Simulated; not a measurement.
# Bi₂Se₃ quintuple layer, 1 layers: electron bands

Bi₂Se₃ quintuple layer, 1 layers, with a = 4.190 Å in the plane. These bands were calculated with the revPBE functional (a plane-wave cutoff of 420 eV and 12 × 12 × 1 k-points). Zero is the top of the valence band.

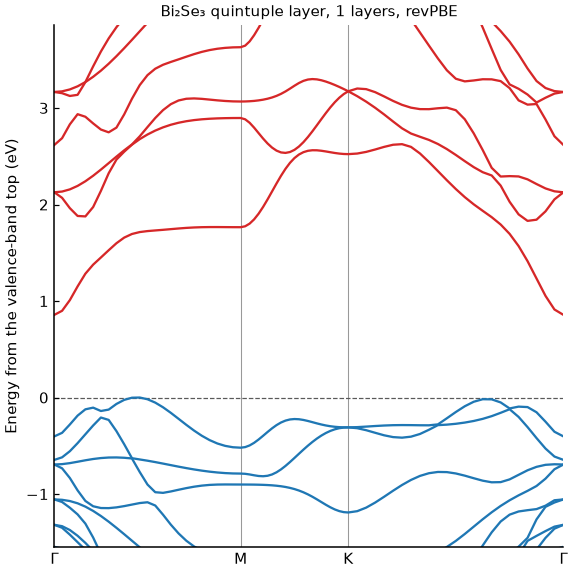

On the lines shown, the highest filled state is between Γ and M (about 46 % of the way from Γ), the lowest empty one at Γ. The gap between them is 0.86 eV and indirect; the smallest vertical gap is 1.26 eV, at Γ. Spin–orbit coupling is left out.

| point | highest filled (eV) | lowest empty (eV) | difference (eV) |
| --- | --- | --- | --- |
| Γ | −0.40 | 0.86 | 1.26 |
| M | −0.52 | 1.77 | 2.28 |
| K | −0.31 | 2.52 | 2.83 |

The run (SCF, bands and DOS (altered settings), revPBE, Bi2Se3, 5 atoms, k-mesh 12×12×1, cutoff 420 eV) took 92 s on 4 threads of Arm Neoverse V1, shared host.
